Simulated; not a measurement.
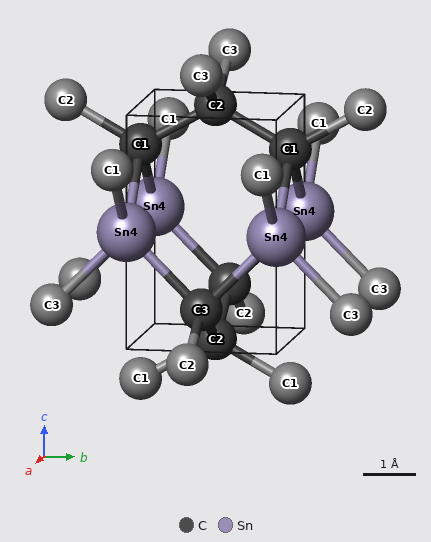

Fig. 1: The structure (ball-and-stick view of the cell of the calculation, seen slightly off an axis; neighbours outside the cell are drawn fainter; atoms are numbered from 1 in the order of the input). An atom can appear more than once, as a periodic image. Near neighbours in the periodic cell (some may lie outside the picture): C has 2 C at 1.71 Å and 2 Sn at 2.11 Å; C has 4 C at 1.71 Å; Sn has 4 C at 2.11 Å.

SnC$_{3}$: single-point calculation

- system: SnC$_{3}$ (4 atoms in the cell)
- method: DFT, HSE06, plane waves, PAW, no spin polarisation (unnamed code)

The structure was built on a prototype by a generator. The geometry comes from this level: r2SCAN. Figures and captions count atoms from 1; the log counts them from 0 in places.

**Input file**
```yaml
crystal:
  lattice:
    - [2.9788882413, 0.0, 0.0]
    - [0.0, 2.9788882413, 0.0]
    - [0.0, 0.0, 4.6435166726]
  atoms:
    - { symbol: C, position: [0.5, 0.0, 0.8203632751] }
    - { symbol: C, position: [0.5, 0.5, 0.0] }
    - { symbol: C, position: [0.0, 0.5, 0.1796367249] }
    - { symbol: Sn, position: [0.0, 0.0, 0.5] }
kpoints:
  mp_grid: { grid: [6, 6, 4] }
  band_path:
    path:
      - [0.0, 0.0, 0.0]
      - [0.0, 0.5, 0.0]
      - [0.5, 0.5, 0.0]
      - [0.0, 0.0, 0.5]
      - [0.0, 0.5, 0.5]
      - [0.5, 0.5, 0.5]
    npoints: 1
hamiltonian:
  xc: hse06
scf:
  occupations: { method: fixed }
  n_extra_bands: 5
output:
  forces: true
  stress: true
  eigenvalues: true
```

Machine: 4 threads of AMD EPYC (Zen 5), 32 GiB of memory available, shared host.

Run as:
```bash
dft run input.yaml --threads 4 --pin off --max-ram 3686MiB --backend cpu --events-out ev --progress --plain --runs-dir out
```

**The program's output**
```
Warning: output.stress: scf.convergence.dr2_threshold = 1e-7 eV (the SCF's general default) is looser than the 4e-10 eV advised for a printed stress (1e-10 eV for each atom of the cell: 4). What an SCF threshold leaves in a stress goes as its square root, and in the free energy as the threshold itself, and one threshold admits the most on a small cell: of the crystals measured, under no hybrid functional and no lock of the moments, on runs that ended without the residual-converged pass, on stresses that held no estimate of that error, the worst erred by over 100 MPa in a component at 1e-7 eV an atom and by under 5 at 1e-10. Set scf.convergence.dr2_threshold to 4e-10 eV or tighter. The threshold is an SCF's pass mark: one that does not reach it within its budget of iterations ends unconverged, or closes short of it on a stop that the run arms, and scf.convergence.dr2_threshold's page says what that costs each kind of run
Warning: output.stress: scf.exx.energy_threshold = 1e-6 eV is looser than the 4e-8 eV advised for a stress under a hybrid functional (1e-8 eV for each atom of the cell: 4). Every SCF of the exchange loop can meet its threshold on dr2 while the loop round them stops early: no threshold on dr2 bounds what that leaves in the stress. Set scf.exx.energy_threshold to 4e-8 eV or tighter. The threshold is the loop's pass mark: a loop that does not reach it within its budget of cycles ends unconverged, and scf.exx.energy_threshold's page has the law
scf.n_extra_bands = 5 over 13 filled bands (N_el = 26.0): the run solves 18 bands
Engine: dft, x86_64-unknown-linux-gnu
Pseudopotentials: kind: paw
Pseudopotential: C, paw, valence charge 4, recommended cutoff 420 eV (normal), C.paw
Pseudopotential: Sn, paw, valence charge 14, recommended cutoff 420 eV (normal), Sn.paw
Functional definition: HSE06
  parameter a = 0.25
  parameter omega = 0.11/bohr
  exchange = pbe_x - a*pbe_x_sr(omega) + a*exact_x_sr(omega)
  correlation = pbe_c
davidson cushion auto → on  (no smearing: the cushion is to keep the highest requested band from converging to the state above it; pin scf.eigensolver.cushion to override)
Crystal: 4 atoms, lattice volume = 41.206 Å³
Basis set: ecut = 420 eV, 779 PW (Γ), exchange–correlation on 40×40×64 points (8 copies of the dense FFT grid, shifted against one another)
Bands: 18, of which v1, the nominal top of the filled ones, is band 13 counted from 1 (12 counted from 0)
Symmetry: 8 space group operations
Space group: P-4m2 (ITA 115), of the structure as read, at distance tolerance 3.5e-5 Å
k-points: 30 of 144 (time reversal used)
Non-local potential: C, projectors of the file, l = 0: 2, l = 1: 2, l = 2: 1
Non-local potential: Sn, projectors of the file, l = 0: 2, l = 1: 2, l = 2: 2, l = 3: 2
PAW form: soft (Blöchl's): semilocal exchange-correlation on the pseudo side does not see the compensation charge
PAW frozen core: C, regenerated for the run's functional, and the local potential with it (the file was generated under x = pbe(κ = 0.804, μ = 0.2195149727645171), c = pbe(β = 0.06672455060314922))
PAW frozen core: Sn, regenerated for the run's functional, and the local potential with it (the file was generated under x = pbe(κ = 0.804, μ = 0.2195149727645171), c = pbe(β = 0.06672455060314922))
PAW one-centre angular grid: C, 110 points (default); XC on 64 Gauss nodes
PAW one-centre angular grid: Sn, 590 points (default); XC on 64 Gauss nodes
Initial density: superposition of atomic densities (neutral atoms: chi_scale 0, normalization atom), corrected by the library's trained network
Initial wavefunctions: pseudopotential atomic-orbital guess
Functional: x = pbe(κ = 0.804, μ = 0.2195149727645171), c = pbe(β = 0.06672455060314922), warm-up for x = pbe(κ = 0.804, μ = 0.2195149727645171) + 0.25 (exact − pbe) at short range (hse, ω = 0.20786987370883472 Å⁻¹), c = pbe(β = 0.06672455060314922); HSE06 as pw.x's `hse` composes it (authors' and Libxc's form: `xc: wpbeh`)
SCF iter   1: F=—  HF=-6770.822851 eV  |F-HF|=—  |Δ(HF+E_count)|=         —  Δρ=1.17e-2  dr2=5.28e-2  ethr=1.77e-3  ⟨swp⟩=7.2  Hψ=2575  notcnv=0
preconditioner: auto → none  [insulator: Δε(μ)=0.388 eV  Ē_g=17.619 eV  n_scr=14 (ndim 8)  ℏωp=29.5 eV  f_vac=0.000]
SCF iter   2: F=—  HF=-6770.814086 eV  |F-HF|=—  |Δ(HF+E_count)|=   8.77e-3  Δρ=6.47e-3  dr2=1.44e-2  ethr=2.03e-4  ⟨swp⟩=3.8  Hψ=1516  notcnv=0
SCF iter   3: F=—  HF=-6770.811347 eV  |F-HF|=—  |Δ(HF+E_count)|=   2.74e-3  Δρ=2.88e-3  dr2=1.58e-3  ethr=5.55e-5  ⟨swp⟩=3.1  Hψ=1347  notcnv=0
iter 4 solved again at ethr=3.69e-7 eV; its pass at ethr=6.07e-6 eV (dr2=9.59e-5 eV) is discarded
SCF iter   4: F=—  HF=-6770.811525 eV  |F-HF|=—  |Δ(HF+E_count)|=   1.77e-4  Δρ=6.91e-4  dr2=9.25e-5  ethr=3.69e-7  ⟨swp⟩=3.7  Hψ=2729  notcnv=0
SCF iter   5: F=—  HF=-6770.811552 eV  |F-HF|=—  |Δ(HF+E_count)|=   2.76e-5  Δρ=1.93e-4  dr2=1.92e-5  ethr=3.56e-7  ⟨swp⟩=3.1  Hψ=1487  notcnv=0
SCF iter   6: F=-6770.811550 eV  HF=-6770.811550 eV  |F-HF|=3.62e-7  |Δ(HF+E_count)|=   2.24e-6  Δρ=4.65e-5  dr2=4.25e-7  ethr=7.40e-8  ⟨swp⟩=3.0  Hψ=1313  notcnv=0
SCF 1 stopped early in 6 iterations: F = -6770.811550 eV  dr2 = 4.25e-7
  greatest PAW one-centre occupation: 0.992 electrons in one spin orbital (limit 2), on the Sn atom at site 3 (counted from 0), in its partial waves of l = 2
Initial density: handed on by an earlier stage of this run
Initial wavefunctions: those handed on with the density
Functional: x = pbe(κ = 0.804, μ = 0.2195149727645171) + 0.25 (exact − pbe) at short range (hse, ω = 0.20786987370883472 Å⁻¹), c = pbe(β = 0.06672455060314922); HSE06 as pw.x's `hse` composes it (authors' and Libxc's form: `xc: wpbeh`)
Exchange kernel: α = 0.2500, screened, ω = 0.2079 Å⁻¹, Wigner–Seitz truncation, v(0) = 1042.5511 eV·Å³, q-mesh 6×6×4, nearest image of the exchange supercell L = 17.87 Å, pair-density grid 15×15×24, without the augmentation charges, whose exchange is taken in its separable form by FFT convolution over the k-point mesh (sized by the pseudopotential files, 20×20×32 at the most), smooth part of the exact exchange by density-matrix convolution
Frozen-core exchange: fock
SCF iter   1: F=—  HF=-6774.831868 eV  |F-HF|=—  |Δ(HF+E_count)|=         —  Δρ=9.55e-3  dr2=2.16e-2  ethr=1.63e-8  ⟨swp⟩=10.7  Hψ=4376  notcnv=0
preconditioner: auto → none  [insulator: Δε(μ)=1.112 eV  Ē_g=19.889 eV  n_scr=14 (ndim 8)  ℏωp=29.5 eV  f_vac=0.000]
SCF iter   2: F=—  HF=-6774.824383 eV  |F-HF|=—  |Δ(HF+E_count)|=   7.49e-3  Δρ=3.59e-3  dr2=3.23e-3  ethr=1.63e-8  ⟨swp⟩=7.2  Hψ=2823  notcnv=0  defer=1
SCF iter   3: F=—  HF=-6774.831558 eV  |F-HF|=—  |Δ(HF+E_count)|=   7.18e-3  Δρ=1.48e-3  dr2=4.55e-4  ethr=1.63e-8  ⟨swp⟩=6.6  Hψ=2700  notcnv=0  defer=12
SCF iter   4: F=—  HF=-6774.831409 eV  |F-HF|=—  |Δ(HF+E_count)|=   1.49e-4  Δρ=3.12e-4  dr2=4.12e-5  ethr=1.63e-8  ⟨swp⟩=4.8  Hψ=2315  notcnv=0
SCF iter   5: F=—  HF=-6774.831489 eV  |F-HF|=—  |Δ(HF+E_count)|=   8.02e-5  Δρ=1.57e-4  dr2=8.47e-6  ethr=1.63e-8  ⟨swp⟩=5.1  Hψ=2138  notcnv=0  defer=2
SCF iter   6: F=-6774.831487 eV  HF=-6774.831487 eV  |F-HF|=1.97e-7  |Δ(HF+E_count)|=   2.27e-6  Δρ=3.11e-5  dr2=8.18e-7  ethr=1.63e-8  ⟨swp⟩=3.8  Hψ=1498  notcnv=0
SCF 2 stopped early in 6 iterations: F = -6774.831487 eV  dr2 = 8.18e-7
  Residual-converged pass: ⟨swp⟩=3.7  Hψ=1477  notcnv=0  max |occ|·‖R‖ = 6.7e-6 eV (tolerance 6.7e-6 eV)  dr2=8.22e-7  dr2_onsite=2.91e-8  max |Δocc| = 0.0e0
hybrid outer 1: dexx = +9.019e-3 eV, tail = 2.89e-5 eV
Exchange kernel: α = 0.2500, screened, ω = 0.2079 Å⁻¹, Wigner–Seitz truncation, v(0) = 1042.5511 eV·Å³, q-mesh 6×6×4, nearest image of the exchange supercell L = 17.87 Å, pair-density grid 15×15×24, without the augmentation charges, whose exchange is taken in its separable form by FFT convolution over the k-point mesh (sized by the pseudopotential files, 20×20×32 at the most), smooth part of the exact exchange by density-matrix convolution
Frozen-core exchange: fock
SCF iter   1: F=—  HF=-6774.831451 eV  |F-HF|=—  |Δ(HF+E_count)|=         —  Δρ=5.69e-5  dr2=1.74e-6  ethr=5.57e-7  ⟨swp⟩=3.8  Hψ=1348  notcnv=0
preconditioner: auto → none  [insulator: Δε(μ)=1.133 eV  Ē_g=19.857 eV  n_scr=14 (ndim 8)  ℏωp=29.5 eV  f_vac=0.000]
SCF iter   2: F=—  HF=-6774.831451 eV  |F-HF|=—  |Δ(HF+E_count)|=   2.03e-8  Δρ=1.71e-5  dr2=1.02e-7  ethr=5.13e-9  ⟨swp⟩=4.4  Hψ=1764  notcnv=0
SCF iter   3: F=—  HF=-6774.831451 eV  |F-HF|=—  |Δ(HF+E_count)|=   2.51e-7  Δρ=9.25e-6  dr2=2.25e-8  ethr=2.47e-10  ⟨swp⟩=5.2  Hψ=1857  notcnv=0  defer=3
SCF iter   4: F=—  HF=-6774.831451 eV  |F-HF|=—  |Δ(HF+E_count)|=   3.20e-9  Δρ=2.84e-6  dr2=2.20e-9  ethr=7.48e-11  ⟨swp⟩=2.5  Hψ=1216  notcnv=0
SCF iter   5: F=-6774.831451 eV  HF=-6774.831451 eV  |F-HF|=1.41e-9  |Δ(HF+E_count)|=   6.13e-9  Δρ=2.00e-6  dr2=1.81e-9  ethr=5.12e-12  ⟨swp⟩=5.3  Hψ=1836  notcnv=0  defer=17
SCF 3 converged in 5 iterations: F = -6774.831451 eV  dr2 = 1.81e-9
  Residual-converged pass: ⟨swp⟩=3.0  Hψ=1156  notcnv=0  max |occ|·‖R‖ = 6.2e-7 eV (tolerance 6.2e-7 eV)  dr2=1.81e-9  dr2_onsite=3.40e-11  max |Δocc| = 0.0e0
```

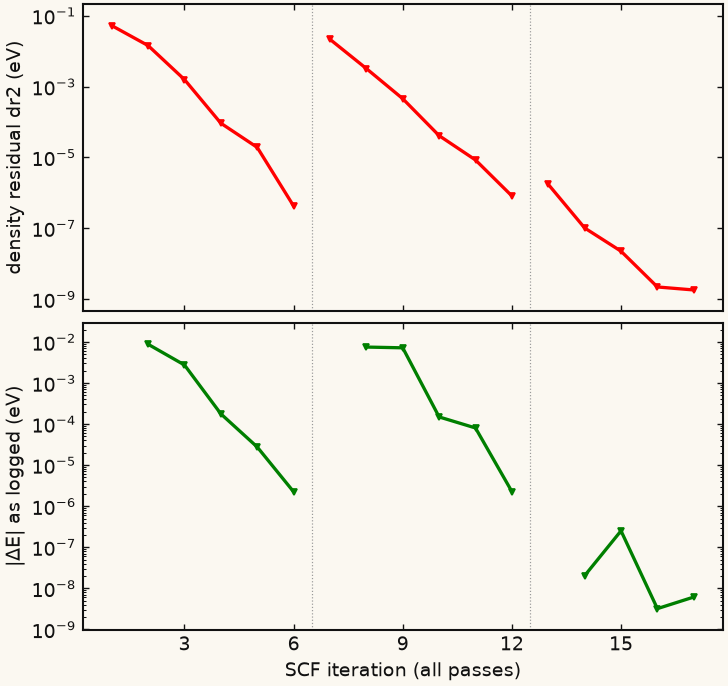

Fig. 2: Convergence of the self-consistent field: density residual dr2 and size of the energy change against the SCF iteration. The run starts with a semilocal functional; after that each stretch between dotted lines is one SCF of the hybrid functional between two exact rebuilds of the exchange operator by the outer loop. Early passes are stopped at a loose threshold. The passes take 6, 6 and 5 iterations.

```
hybrid outer 2: dexx = +3.014e-7 eV, tail = 1.06e-8 eV, Δε = 2.69e-3 eV (about 7.42e-5 eV left of the loop's levels), ΔF = 2.25e-3 eV/Å (tail 3.42e-4)
the search or the solves at the SCF's close seem to have found levels that the self-consistency loop had missed (the run counts 1). By its estimate they hold under 1e-12 electrons; where the run keeps them, the occupations were computed again with them
NSCF: frozen V_eff on 6 k-points
hybrid SCF converged: 2 outer / 11 inner (+6 warm-up), last move |dexx| = 3.01e-7 eV, tail = 1.06e-8 eV
Stability not checked: this state was not tested for a lower state beside it, because the functional holds exact exchange (a hybrid, or Hartree-Fock), whose exchange loop this test does not read (fock_operator; see scf.lower_state_search)
Free energy (F): -6774.831451 eV
Frozen-core exchange: fock
Harris-Foulkes:  -6774.831451 eV  (|F-HF|=1.41e-9)
Internal energy: -6774.831451 eV  (E = F + TS)
E sigma→0 (E₀):  -6774.831451 eV
Fermi energy:    13.253911 eV
--- Per-component energies (eV) ---
  E_band       = -37.768842
  E_kinetic    = 450.151052
  E_local      = -944.020768  (includes V_loc(G=0)·N_el)
  E_nonlocal   = 44.371398
  E_hartree    = 554.428289
  E_xc         = -415.519223
  E_vxc        = -218.379405  (∫ρ·V_xc dr)
  E_exx        = -62.503514  (= α·E_x^exact, valence–valence)
  E_paw        = -4488.151764  (= ΣΔE_a)
  E_vpaw       = -353.740564  (= ΣTr[D̂ρ^β])
  E_aug_tail   = 0.000020  (compensation charges beyond the density's cutoff)
  E_ewald      = -1913.794159
  E_core_change = 0.207218  (= ΣΔE_core)
  E_smearing   = -0.000000  (= −TS)
  E_closure    = 0.000000  (closes the sum)
  Σ components = -6774.831451   (vs F -6774.831451, Δ=0.00e0)
--- Forces (eV/Å), atoms counted from 1 ---
  atom   1  C     -0.00000000     0.00000000     0.01497205
  atom   2  C     -0.00000000     0.00000000     0.00000000
  atom   3  C     -0.00000000     0.00000000    -0.01497205
  atom   4  Sn     0.00000000     0.00000000     0.00000000
  max |Σ_I F_I| component: 2.08e-17 eV/Å
--- Stress (GPa, compression-positive) ---
       -3.569427       0.000000      -0.000000
        0.000000      -3.569427       0.000000
       -0.000000       0.000000      -4.686074
  P = ⅓ Tr σ = -3.9416 GPa (-39.416 kbar)
--- Band table (eV; the first three rows and the last of 30) ---
  k-point 0: bands = ["-11.5654", "-10.9755", "-10.8809", "-10.8809", "-10.8683", "-6.8152", "-0.3624", "0.7854", "6.5335", "6.5335", "11.7409", "13.2539", "13.2539", "14.7715", "15.1811", "17.1028", "19.2023", "19.2023"]
  k-point 1: bands = ["-11.5675", "-10.9640", "-10.8830", "-10.8830", "-10.8684", "-6.5183", "-2.4116", "3.4531", "6.7019", "6.7019", "10.0422", "12.5790", "12.5790", "14.7711", "15.8992", "17.5336", "19.6010", "20.2253"]
  k-point 2: bands = ["-11.5694", "-10.9529", "-10.8850", "-10.8850", "-10.8684", "-6.0735", "-3.6203", "6.4918", "6.8925", "6.8925", "7.2623", "11.9830", "11.9830", "14.7981", "16.1326", "18.6289", "19.1731", "21.3623"]
  k-point 29: bands = ["-11.2391", "-11.1596", "-11.1596", "-10.7518", "-10.6966", "-1.2078", "0.2503", "0.2503", "5.6850", "6.0903", "6.1149", "6.1149", "6.4961", "17.9975", "17.9975", "19.0439", "20.5096", "20.7342"]
```

**File bands.tsv**
```
# k_distance	band_0	band_1	band_2	band_3	band_4	band_5	band_6	band_7	band_8	band_9	band_10	band_11	band_12	band_13	band_14	band_15	band_16	band_17
# fermi_ev = 13.253911
# lock_threshold_ev = 1e-6
# [0, 0, 0] at k_distance = 0.000000
# [0, 0.5, 0] at k_distance = 1.054619
# [0.5, 0.5, 0] at k_distance = 2.109238
# [0, 0, 0.5] at k_distance = 3.746971
# [0, 0.5, 0.5] at k_distance = 4.801591
# [0.5, 0.5, 0.5] at k_distance = 5.856210
# levels_relative_to = fermi_ev
# free_energy_ev = -6774.831451
# largest_residual_norms_ev = 1.397e-4 1.069e-4 1.814e-4 1.612e-4 9.753e-5 1.490e-4 1.640e-4 2.870e-4 4.633e-4 6.015e-4 4.273e-4 8.024e-4 1.011e-3 1.114e-3 1.050e-3 1.013e-3 7.989e-4 1.276e-3
0.000000	-24.819283	-24.229387	-24.134808	-24.134808	-24.122214	-20.069072	-13.616298	-12.468546	-6.720388	-6.720388	-1.513056	0.000000	0.000000	1.517571	1.927234	3.848904	5.948406	5.948406
1.054619	-24.538256	-24.452641	-24.274394	-24.112647	-24.005198	-17.326051	-15.338879	-9.945637	-7.834252	-7.444058	-6.890940	-5.528042	-0.843828	3.042790	4.219754	5.274339	7.531771	8.578531
2.109238	-24.498181	-24.401533	-24.401533	-24.005847	-23.963448	-14.475785	-13.319913	-13.319913	-8.581352	-7.261295	-5.941972	-5.941972	-3.996303	1.445353	1.445353	2.832881	3.363055	11.152352
3.746971	-24.823345	-24.206770	-24.138897	-24.138897	-24.122298	-19.327460	-16.874254	-6.762119	-6.361406	-6.361406	-5.991574	-1.270904	-1.270904	1.544238	2.878681	5.374998	5.919156	8.108378
4.801591	-24.538420	-24.482699	-24.273764	-24.114911	-23.985769	-16.876379	-14.861307	-11.959367	-11.142893	-5.529237	-3.636084	-3.023532	-0.652111	1.133231	3.400316	4.024021	7.198972	8.645477
5.856210	-24.492979	-24.413471	-24.413471	-24.005679	-23.950535	-14.461721	-13.003563	-13.003563	-7.568953	-7.163601	-7.138990	-7.138990	-6.757792	4.743544	4.743544	5.789957	7.255653	7.480254
```

**Results in brief**

| quantity | value |
| --- | --- |
| outcome | converged |
| space group (tolerance 0.01 Å) | P-4m2 (115) |
| electrons treated | 26 |
| free energy | −6774.8315 eV |
| Fermi energy | 13.254 eV |
| gap on the k-point mesh | 1.13 eV |
| pressure | −3.94 GPa |
| largest force (length of the vector) | 0.015 eV/Å |
| wall time | 14 s (CPU time 47 s) |
| peak memory | 1.3 GiB |

The program warns: the exchange loop's threshold is looser than advised for the stress; the SCF threshold is looser than advised for the printed stress.
